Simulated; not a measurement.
# Infrared lines of MgH₂

MgH₂ in the trigonal space group P3̄m1, with a = 2.967 Å and c = 4.186 Å. Zone-centre modes computed with LDA by linear response (a plane-wave cutoff of 420 eV and 9 × 9 × 6 k-points), at the computed lattice constants. Each line is drawn with a width of 6 cm⁻¹, chosen for the plot; the lines are those of transverse modes, and the longitudinal ones of polar modes lie higher.

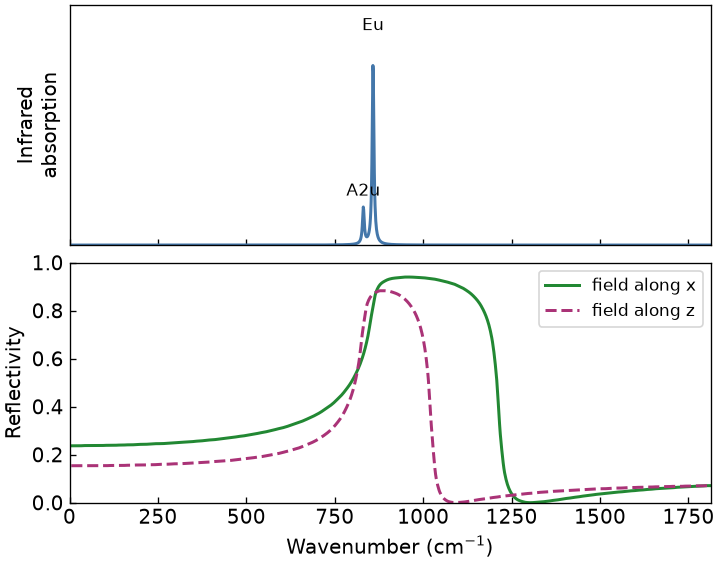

The primitive cell has three atoms, so there are 6 optical modes at the zone centre; they fall on four frequencies. The strongest infrared line is the Eu one at 858.2 cm⁻¹. With the field along x more than 80 % of the light is reflected from about 855 to 1170 cm⁻¹: the reststrahlen band. The reflectivity treats each mode as an oscillator whose damping is assumed to be 2 % of its frequency.

The structure was drawn up for calculations; no measured crystal of this kind stands behind it.

Run time: 20 s on 2 threads of Arm Neoverse V2, shared host (DFPT phonons, LDA, MgH2, 3 atoms, k-mesh 9×9×6, cutoff 420 eV).
